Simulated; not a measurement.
CH₅AlClN···CH₄

Input file:

```
crystal:
  periodic: [false, false, false]
  atoms:
    - {symbol: Al, position_ang: [0.520564, -1.044478, -0.368058]}
    - {symbol: C, position_ang: [-0.051550, 1.709118, 1.303024]}
    - {symbol: C, position_ang: [-1.401237, -1.282702, -0.351973]}
    - {symbol: Cl, position_ang: [1.717884, -1.828343, 1.182490]}
    - {symbol: H, position_ang: [0.491564, 1.709163, 0.355364]}
    - {symbol: N, position_ang: [1.402049, -0.288753, -1.693316]}
    - {symbol: H, position_ang: [-1.123234, 1.655753, 1.114826]}
    - {symbol: H, position_ang: [0.179415, 2.631347, 1.835503]}
    - {symbol: H, position_ang: [0.259526, 0.863495, 1.918504]}
    - {symbol: H, position_ang: [-1.667389, -2.294790, -0.671623]}
    - {symbol: H, position_ang: [-1.807896, -1.145662, 0.652805]}
    - {symbol: H, position_ang: [-1.903633, -0.581384, -1.023079]}
    - {symbol: H, position_ang: [2.404676, -0.207643, -1.736772]}
    - {symbol: H, position_ang: [0.979459, 0.104978, -2.517796]}
basis:
  gaussian: {orbitals: def2-TZVPP}
hamiltonian: {xc: pbe0, dispersion: d4}
output: {orbitals: {seedname: orbitals}}
```

Run with:

```sh
dft run in.yaml --threads 8 --pin off --events-out ev --progress --plain --max-ram 19148MiB
```

The product side of a reaction path; geometry: PBE0-D4/def2-TZVP.

These are results of RKS PBE0-D4/def2-TZVPP, not measurements.

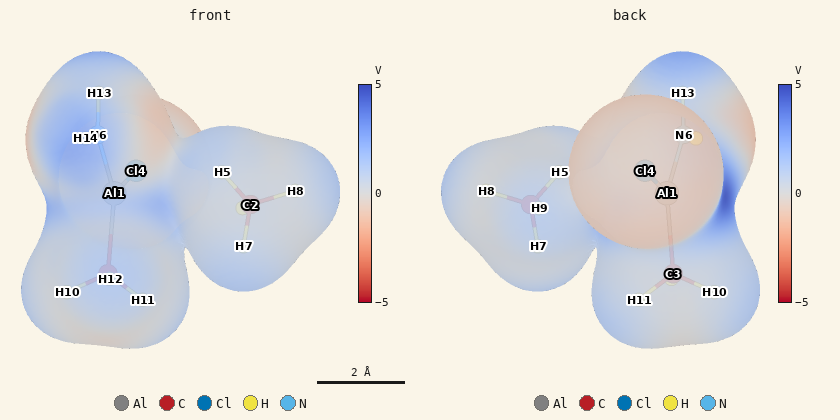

Figure 1. The molecular electrostatic potential painted on the density surface at 0.004 e/bohr³, seen from the front and from behind; the colour scale runs from red (negative) to blue (positive).

Q: Describe the electrostatic potential map.

A: The most negative region (about −0.9 V, or −21 kcal/mol for a unit charge) lies over N6, the most positive (about +4.0 V, or +92 kcal/mol for a unit charge) over Al1.

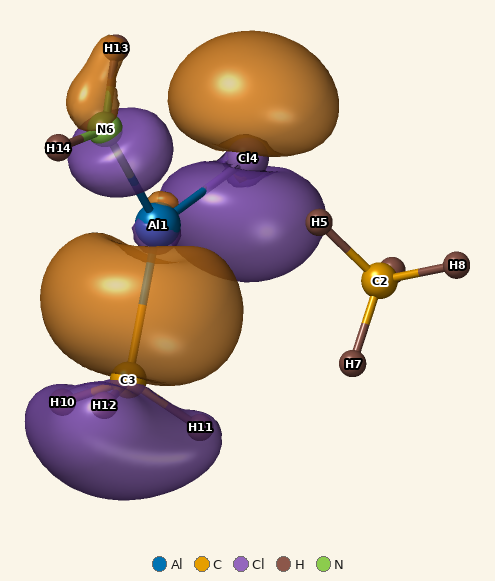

Figure 2. The HOMO−1 at ±0.1 Å⁻³ᐟ² (orange and purple are the two phases), seen at a tilt.

Q: What is the character of this orbital?

A: By Hirshfeld shares it lies mainly on C3 (about 35 %), Cl4 (about 35 %) and Al1 (about 15 %). Its energy is −8.40 eV.

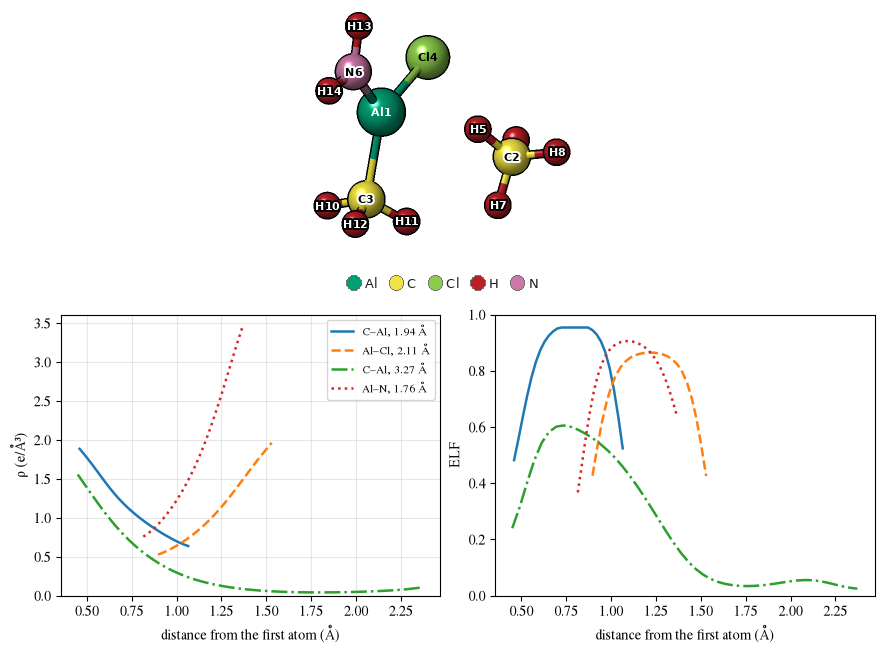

Figure 3. Total electron density and ELF along straight lines between neighbouring atoms. The curves leave out the atomic cores. The structure is drawn too.

Q: Compare the contacts.

A: C–Al (1.94 Å): the density is about 0.74 e/Å³ at the midpoint; the ELF peaks at about 0.95 in the valence shell of C, 0.7 Å from its nucleus, and is about 0.85 at the midpoint.
Al–Cl (2.11 Å): ρ is about 0.72 e/Å³ halfway; the ELF peaks at about 0.85 in the valence shell of Cl, 0.9 Å from its nucleus, and is about 0.80 at the midpoint.
C2···Al1 (3.27 Å): the density falls to about 0.04 e/Å³ on the way; the ELF is about 0.05 at the midpoint.
Al–N (1.76 Å): the density is about 0.88 e/Å³ at the midpoint; the ELF peaks at about 0.90 in the valence shell of N, 0.7 Å from its nucleus, and is about 0.65 at the midpoint.

Run time: the PBE0-D4/def2-TZVPP run behind this (14 atoms in its input) needed 1.8 s (wall time) on 8 threads of Intel Xeon 6975P-C. The host was shared, and the program was a development build.
